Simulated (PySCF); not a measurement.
**C6H9NO2Si (SMILES C=C[C@H]1C[C@H](C#N)O[SiH2]O1): density, localisation and related maps**

Input file:

```
{"job": {"xc": "PBE0", "basis": "pcSseg-1", "kind": "nmr", "pop": true}, "charge": 0, "multiplicity": 1}
C      2.103444     0.207925     1.368035
C      1.617465    -0.679128     0.522270
C      0.911363    -0.356911    -0.768448
C     -0.488867    -0.987685    -0.776244
C     -1.359517    -0.357754     0.317920
C     -2.669639    -0.990076     0.303032
N     -3.694401    -1.493643     0.270325
O     -1.519272     1.022914     0.154564
Si    -0.391837     1.965358    -0.562598
O      0.846410     1.016832    -1.033801
H      2.599303    -0.088912     2.276164
H      2.032965     1.264848     1.175703
H      1.704573    -1.741485     0.710238
H      1.492736    -0.799214    -1.593765
H     -0.418881    -2.064142    -0.616809
H     -0.956347    -0.796110    -1.744586
H     -0.900851    -0.550977     1.303161
H     -0.986256     2.531732    -1.762665
H      0.067807     2.905681     0.450041
```

Command:

```sh
OMP_NUM_THREADS=1 python ens_run.py task.json out
```

Geometry: GFN2-xTB.

All numbers below come from PySCF 2.14.0, PBE0/pcSseg-1, SCF density, gas phase, non-relativistic.

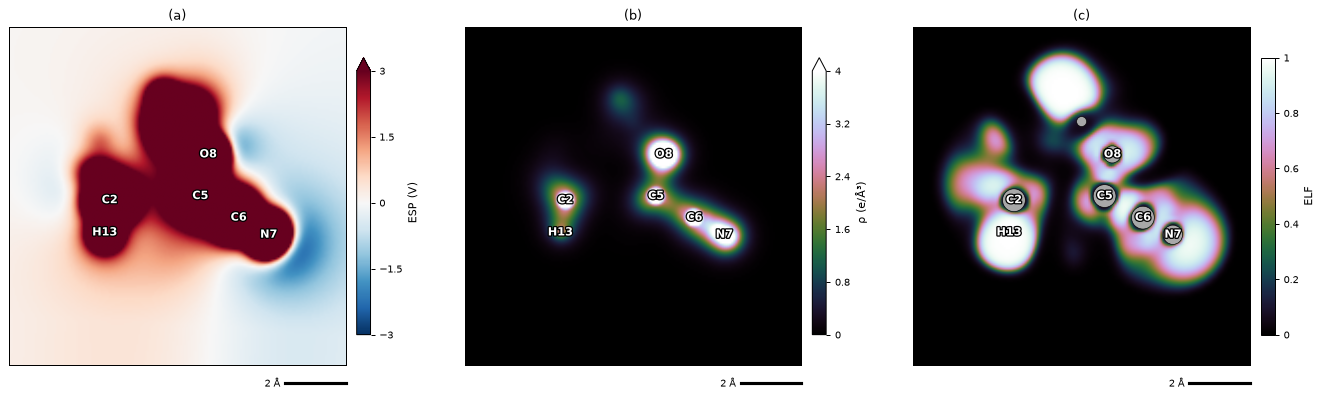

Figure 1. (a) electrostatic potential; (b) electron density; (c) electron localisation function on the plane of atoms C6, C5 and O8. Grey discs cover the atomic cores in the ELF map.

Interpret the plot.

Answer. The section cuts through C, N, O and H sites.
C–N (1.14 Å): ρ at the midpoint is about 3.6 e/Å³; the ELF peaks at about 0.85 between the atoms (a short, multiple covalent bond).
C–O (1.40 Å): ρ at the midpoint is about 2.1 e/Å³, with its minimum of 1.8 e/Å³ about 0.5 Å from C; the ELF peaks at about 0.90 between the atoms: a shared but strongly polarised pair.
C–H (1.08 Å): ρ is about 2 e/Å³ halfway; the ELF climbs to about 1 towards the hydrogen, as it does in any bond to H: an ordinary covalent bond to hydrogen.
C–C (1.45 Å): ρ is about 1.8 e/Å³ halfway; the ELF peaks at about 0.95 between the atoms: localised, covalent bonding.
The ELF also peaks beside N7 and O8, away from the bonds: lone-pair regions.
In this plane, outside the dense part of the molecule, the potential is most negative (−2.2 V) near N7.

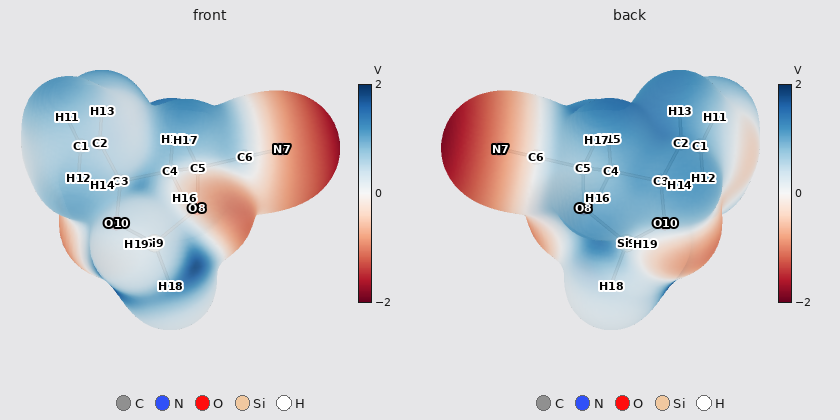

Figure 2. The molecular electrostatic potential painted on the density surface at 0.002 e/bohr³, seen from the front and from behind; red is negative and blue positive.

Where is the surface potential most negative and most positive?

Answer. The most negative region (about −1.8 V) lies over N7, the most positive (about +1.7 V) over Si9. N7 is a likely acceptor of a hydrogen bond.

Time and hardware: the PBE0/pcSseg-1 NMR shielding run behind this (19 atoms in its input) took 65 s of wall time on one thread of Arm Neoverse V1, with a peak memory of 1 GiB. The host was shared with other jobs.
